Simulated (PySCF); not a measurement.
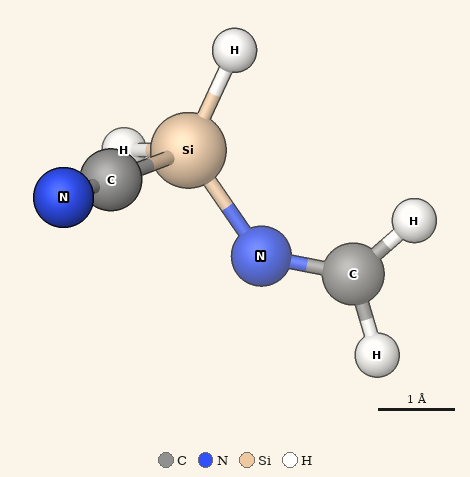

**Figure 1.** The input geometry (ball-and-stick view, seen at a tilt). Bond lengths as drawn: C–H 1.08 to 1.13 Å, C–N 1.12 to 1.23 Å, C–Si 1.90 Å, H–Si 1.43 to 1.48 Å and N–Si 1.71 Å.

**Geometry relaxation, with input and output: C2H4N2Si**

C2H4N2Si, computed with PBE0-D3(BJ)/def2-SVP geometry optimisation, gas phase (PySCF 2.14.0).

## Output
```
step   0  E = -477.00129061  max force = 0.096781
step   1  E = -477.01058807  max force = 0.013791
step   2  E = -477.01147679  max force = 0.004346
step   3  E = -477.01149882  max force = 0.005610
step   4  E = -477.01187479  max force = 0.002351
step   5  E = -477.01195426  max force = 0.001361
step   6  E = -477.01200906  max force = 0.001210
step   7  E = -477.01202179  max force = 0.000410
optimisation converged
```

## Trajectory as extended XYZ (Å, eV, eV/Å), 8 frames, from step=0 to step=7
```
9
Properties=species:S:1:pos:R:3:forces:R:3 step=0 energy=-12979.86625
C    -1.5384    0.3001    0.9807   -1.9768   1.3581   0.3606
N    -0.8580    0.1774   -0.0422    0.6315  -0.1107  -1.1780
Si    0.5575   -0.6749   -0.4656    1.2265   1.2176   0.3346
C     1.7418    0.7179   -0.9939   -4.1381  -4.9767   1.7955
N     2.4331    1.5287   -1.3315    3.7477   4.3752  -1.7540
H    -2.4494    0.9580    0.9199    0.3354  -0.3483   0.2917
H    -1.3526   -0.1404    1.9476    0.2931  -0.5586   0.9362
H     1.3319   -1.4270    0.5534   -0.0422  -0.1911   0.1770
H     0.1919   -1.4568   -1.6020   -0.0771  -0.7655  -0.9636
9
Properties=species:S:1:pos:R:3:forces:R:3 step=1 energy=-12980.11925
C    -1.4463    0.3244    0.8564    0.3419  -0.2940   0.1632
N    -0.7960    0.2214   -0.2193   -0.2139   0.1738  -0.0501
Si    0.6487   -0.6348   -0.6487   -0.0703  -0.1997  -0.3438
C     1.8164    0.6139   -1.3881    0.4042   0.7092   0.1102
N     2.5292    1.4541   -1.7683   -0.4262  -0.6299   0.1472
H    -2.3764    0.9145    0.9035   -0.0730   0.0991  -0.0831
H    -1.1587   -0.1561    1.8244    0.0018   0.0638  -0.1930
H     1.3409   -1.3498    0.4627    0.0982   0.0387   0.0324
H     0.3490   -1.5667   -1.7789   -0.0627   0.0390   0.2170
9
Properties=species:S:1:pos:R:3:forces:R:3 step=2 energy=-12980.14343
C    -1.4289    0.3177    0.8458   -0.0373   0.0759   0.0847
N    -0.8113    0.2207   -0.2463   -0.0522   0.0505  -0.1810
Si    0.6312   -0.6414   -0.6630    0.0925  -0.1438  -0.0806
C     1.8034    0.6225   -1.3599    0.0697   0.2235   0.0940
N     2.5235    1.4529   -1.7325   -0.0693  -0.1771  -0.0057
H    -2.3523    0.9250    0.8911   -0.0122  -0.0346   0.0967
H    -1.1182   -0.1560    1.8036    0.0004  -0.0015  -0.0617
H     1.3359   -1.3246    0.4645    0.0240   0.0065   0.0066
H     0.3236   -1.5961   -1.7599   -0.0154   0.0006   0.0470
9
Properties=species:S:1:pos:R:3:forces:R:3 step=3 energy=-12980.14403
C    -1.4216    0.3325    0.8131    0.0780  -0.1642   0.2885
N    -0.8379    0.2333   -0.2978   -0.2507   0.1905  -0.2425
Si    0.6108   -0.6427   -0.6746    0.1444   0.0131   0.1448
C     1.8005    0.6250   -1.3286   -0.2442  -0.2274   0.0596
N     2.5411    1.4316   -1.7003    0.2537   0.2261  -0.1266
H    -2.3555    0.9134    0.9475    0.0819   0.0201  -0.2027
H    -1.0504   -0.1567    1.7350   -0.0196  -0.0096   0.1787
H     1.3091   -1.2857    0.4837   -0.0661  -0.0179  -0.0020
H     0.3107   -1.6300   -1.7344    0.0226  -0.0307  -0.0977
9
Properties=species:S:1:pos:R:3:forces:R:3 step=4 energy=-12980.15426
C    -1.4192    0.3270    0.8256   -0.0173  -0.0222   0.0332
N    -0.8415    0.2334   -0.2909   -0.0794   0.0444  -0.0804
Si    0.6115   -0.6395   -0.6723    0.0968  -0.0117   0.0724
C     1.8035    0.6246   -1.3327   -0.1209  -0.0879   0.0396
N     2.5489    1.4265   -1.7103    0.1137   0.0784  -0.0622
H    -2.3527    0.9121    0.9214    0.0156   0.0075   0.0078
H    -1.0612   -0.1497    1.7624    0.0093   0.0015   0.0330
H     1.3006   -1.2931    0.4843   -0.0354  -0.0085   0.0014
H     0.3168   -1.6205   -1.7438    0.0176  -0.0015  -0.0448
9
Properties=species:S:1:pos:R:3:forces:R:3 step=5 energy=-12980.15642
C    -1.4209    0.3242    0.8226    0.0401   0.0700   0.0155
N    -0.8533    0.2336   -0.3005   -0.0437  -0.0085  -0.0326
Si    0.6075   -0.6372   -0.6703    0.0398  -0.0219   0.0219
C     1.8052    0.6222   -1.3290   -0.0383  -0.0113   0.0185
N     2.5598    1.4141   -1.7120    0.0339   0.0066  -0.0219
H    -2.3509    0.9130    0.9251   -0.0159  -0.0216   0.0173
H    -1.0478   -0.1401    1.7608   -0.0096  -0.0190  -0.0068
H     1.2792   -1.2913    0.4952   -0.0197  -0.0014   0.0062
H     0.3279   -1.6178   -1.7482    0.0135   0.0071  -0.0180
9
Properties=species:S:1:pos:R:3:forces:R:3 step=6 energy=-12980.15791
C    -1.4142    0.3337    0.8170   -0.0409  -0.0078  -0.0507
N    -0.8732    0.2418   -0.3207    0.0442  -0.0391   0.0414
Si    0.5971   -0.6320   -0.6679   -0.0239  -0.0015  -0.0323
C     1.8100    0.6154   -1.3198    0.0622   0.0491  -0.0166
N     2.5844    1.3843   -1.7127   -0.0518  -0.0481   0.0257
H    -2.3550    0.9020    0.9330    0.0025   0.0158   0.0380
H    -1.0202   -0.1276    1.7490    0.0076   0.0172  -0.0259
H     1.2349   -1.2823    0.5177   -0.0004   0.0022   0.0086
H     0.3430   -1.6146   -1.7520    0.0005   0.0122   0.0119
9
Properties=species:S:1:pos:R:3:forces:R:3 step=7 energy=-12980.15826
C    -1.4157    0.3337    0.8133    0.0109   0.0191  -0.0097
N    -0.8747    0.2380   -0.3238    0.0046  -0.0211   0.0161
Si    0.5960   -0.6347   -0.6691   -0.0141   0.0030  -0.0109
C     1.8098    0.6144   -1.3170    0.0202   0.0101  -0.0025
N     2.5837    1.3844   -1.7075   -0.0157  -0.0134   0.0085
H    -2.3523    0.9079    0.9360   -0.0036  -0.0004   0.0000
H    -1.0165   -0.1229    1.7449   -0.0024  -0.0023  -0.0063
H     1.2316   -1.2823    0.5194   -0.0008  -0.0003   0.0028
H     0.3449   -1.6177   -1.7525    0.0009   0.0052   0.0019
```

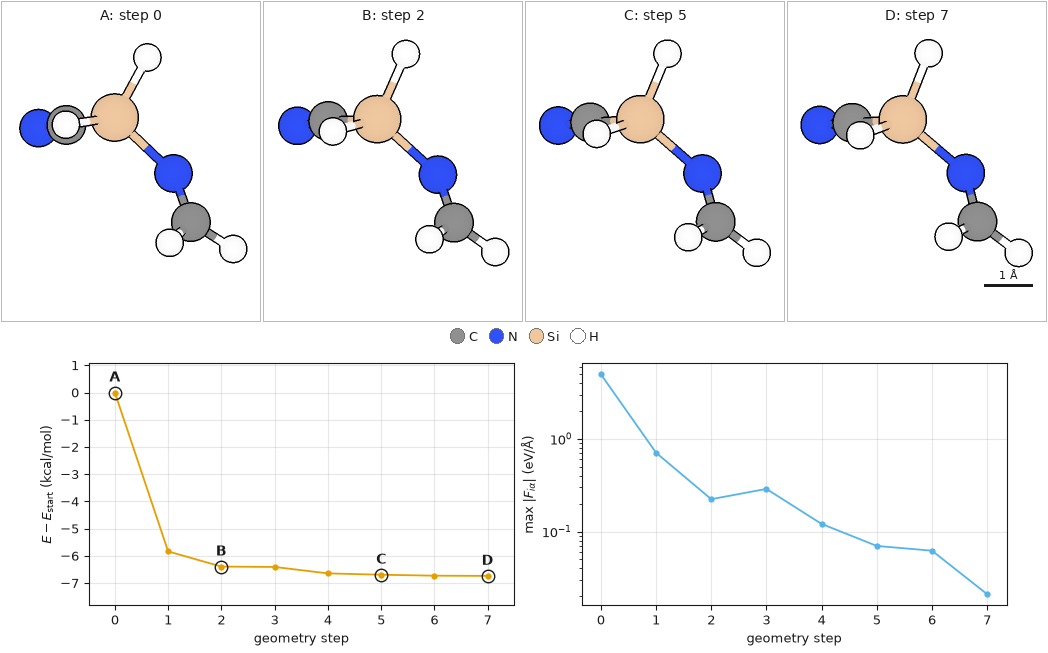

**Figure 2.** Frames of the relaxation (ball-and-stick view, seen at a tilt) above the curves, on which the letters mark them (steps are counted from 0).

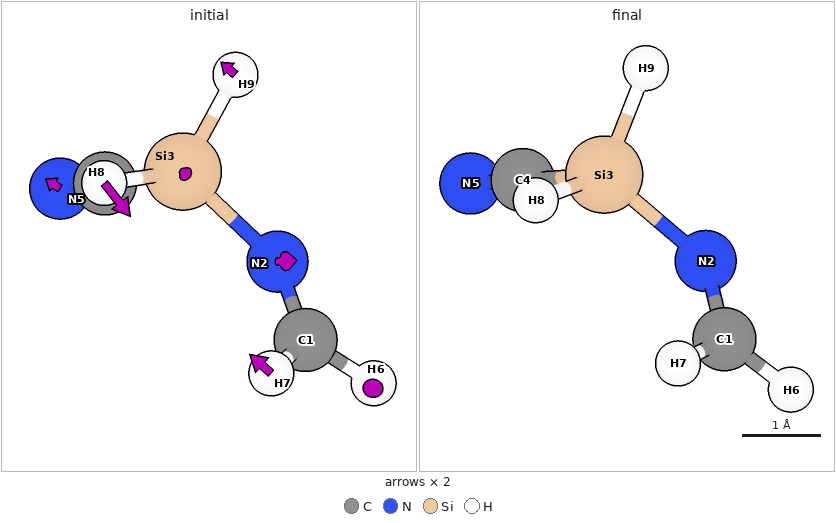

**Figure 3.** Before (left) and after (right) the relaxation, at one scale (ball-and-stick view, seen at a tilt). The pink arrows give the displacements, magnified 2 times. Over 7 geometry steps the energy falls by 6.73 kcal/mol. Largest force component: 5 eV/Å at the start, 0.021 eV/Å at the end. H8 moves most after the best rigid fit: 0.28 Å. By element the largest moves are H 0.28 Å, N 0.18 Å, Si 0.10 Å, C 0.04 Å. Among the contacts that change: Si3–H9 1.427 → 1.484 Å, Si3–C4 1.903 → 1.858 Å, C4–N5 1.118 → 1.159 Å, N2–Si3 1.706 → 1.745 Å. Among the angles that change: C1–N2–Si3 135.5° → 125.3°, N2–Si3–H8 121.0° → 114.7°, N2–Si3–H9 105.0° → 109.5°. (Atoms are counted from 1 in the order of the input.)

This output came from the following input.

## The input
```
{"job": {"xc": "PBE0", "basis": "def2-SVP", "d3": "d3bj", "grid": 1, "shake": 0.01, "kind": "geom"}, "charge": 0, "multiplicity": 1}
C     -1.538440     0.300150     0.980680
N     -0.858040     0.177360    -0.042180
Si     0.557480    -0.674900    -0.465550
C      1.741820     0.717870    -0.993920
N      2.433140     1.528660    -1.331540
H     -2.449380     0.957960     0.919880
H     -1.352560    -0.140390     1.947580
H      1.331870    -1.427050     0.553350
H      0.191920    -1.456820    -1.602030
```

The first line tells a small driver script what to run in PySCF; the rest is the geometry in Å.

Launch command:
```bash
OMP_NUM_THREADS=1 python <driver script> task.json out
```

## Results in brief

| quantity | value |
| --- | --- |
| outcome | converged |
| total energy | −477.012022 hartree |
| dipole moment | 4.40 D |
| point group | C1 |
| hardware | 1 CPU thread, shared host |
| wall time | 22 s |
| peak memory | 0.38 GiB |

Hardware used: one thread of Arm Neoverse V1. The machine was shared with other jobs.
